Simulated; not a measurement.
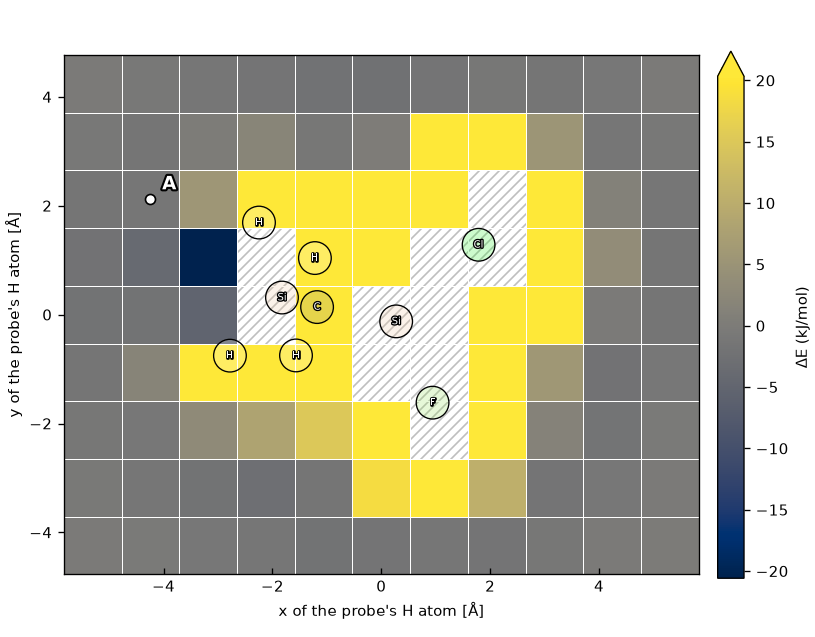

CH₄ClFSi₂ (SMILES F[Si]1(Cl)C[SiH2]1) with the probe H. The probe is moved over the molecule's main plane. Coordinates scanned: (1) x of the probe's H atom; (2) y of the probe's H atom. Nothing is relaxed (molecule and probe rigid). The grid has 11 × 9 points. At 10 points there is no value (left out of the scan, as a rule where atoms come close). Points are written as (first, second). Energies are in kJ/mol, from molecule and probe far apart, each relaxed in its own basis (no counterpoise correction). Energies and slopes of some neighbouring points disagree (a jump in structure or state, or too coarse a mesh). The calculation used an electronic-structure code, UKS PBE-D4/def2-SVP.

In the figure: one coloured cell a grid point, labelled circles for the molecule's atoms, projected on the plane, one colour for all values above the top of the scale, hatched blanks where no value was computed, the point A.

> Which way does the force act at A, and how strong is it?

A, at (−4.24 Å, 2.12 Å), is not a stationary point. The computed force is 0.032 eV/Å in the plane, pointing left in the picture (components −0.032 and −0.005 eV/Å).

Time and hardware: the run behind this (10 atoms in its input) took 13 min of wall time on one thread of Arm Neoverse V1. Command: `dft run input.yaml --threads 1 --pin off --max-ram 2560MiB --backend cpu --events-out ev --progress --plain --runs-dir out`. The host was shared, and the program was a development build.
